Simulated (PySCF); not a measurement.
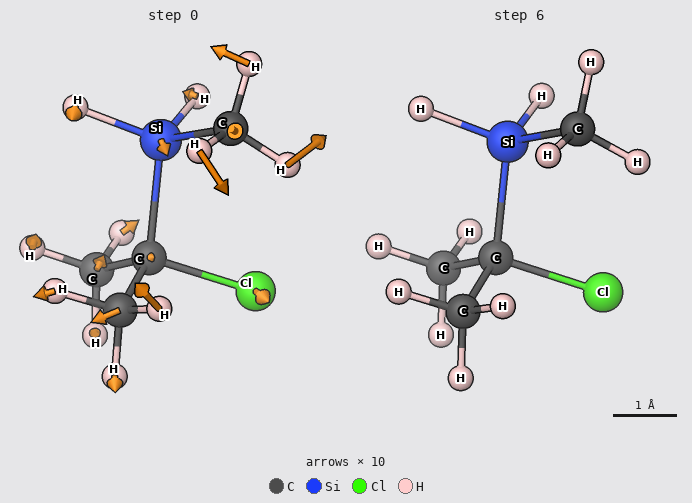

The structure of C4H11ClSi before (left) and after (right) a relaxation, at one scale. The orange arrows give the displacements, 10 times their true length.

A ball-and-stick model, seen from a free direction.

The start comes from GFN2-xTB. Its atoms were then displaced at random by about 0.01 Å.

Method: PySCF, PBE0-D3(BJ)/def2-SVP geometry optimisation, gas phase. 

Q: Describe what moved and what it gained.

A: The energy falls by 16.1 kJ/mol in 6 geometry steps. An H atom moves most after the best rigid fit: 0.11 Å. By element the largest moves are H 0.11 Å, C 0.05 Å, Cl 0.05 Å, Si 0.03 Å. Some distances before and after: C–H 1.045 → 1.099 Å, C–Si 1.918 → 1.874 Å, C–H 1.069 → 1.101 Å, C–C 1.491 → 1.519 Å. Bond angles that change, for instance: C–C–H 114.8° → 111.8°, H–C–H 105.2° → 108.1°, H–C–H 110.2° → 108.1°.

Run time: the PBE0-D3(BJ)/def2-SVP geometry optimisation behind this (17 atoms in its input) took 1.7 min (wall time) on one thread of Arm Neoverse N1, with a peak memory of 0.6 GiB. The host was shared with other jobs.
